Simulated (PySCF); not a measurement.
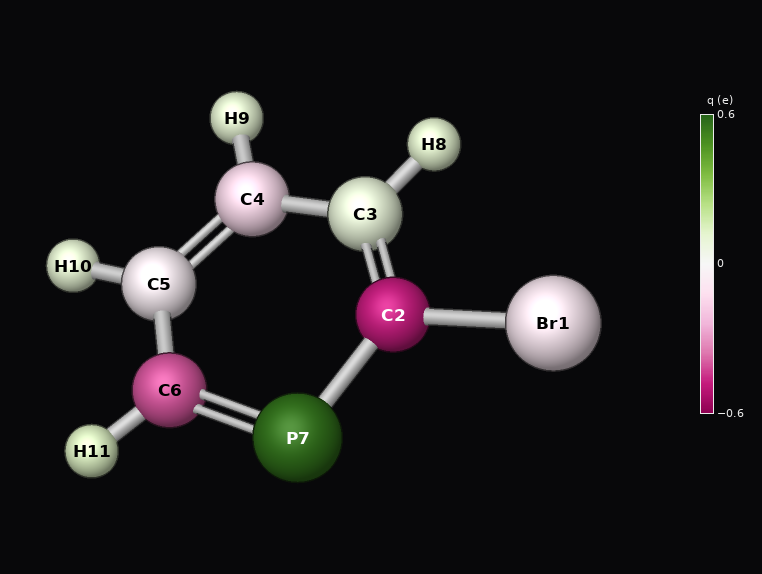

Atoms are coloured by their Mulliken charges. Computed geometry: GFN2-xTB optimisation. No frequency run is at hand to confirm it as a minimum. Level of theory: PBE0/pcSseg-1, gas phase (PySCF 2.14.0).

List the Mulliken charges.

| atom | value (e) |
| --- | --- |
| Br1 | −0.07 |
| C2 | −0.48 |
| C3 | 0.09 |
| C4 | −0.13 |
| C5 | −0.04 |
| C6 | −0.40 |
| P7 | 0.57 |
| H8 | 0.12 |
| H9 | 0.10 |
| H10 | 0.11 |
| H11 | 0.14 |

Mulliken values depend strongly on the basis set and can even reverse the polarity of a bond. The geometry is semi-empirical. Around Br, P such bond lengths and angles can be off by a tenth of an ångström or more and by several degrees, and values that hang on the shape move with them.

Run time: the PBE0/pcSseg-1 NMR shielding run behind this (11 atoms in its input) took 26 s of wall time on one thread (processor not recorded).
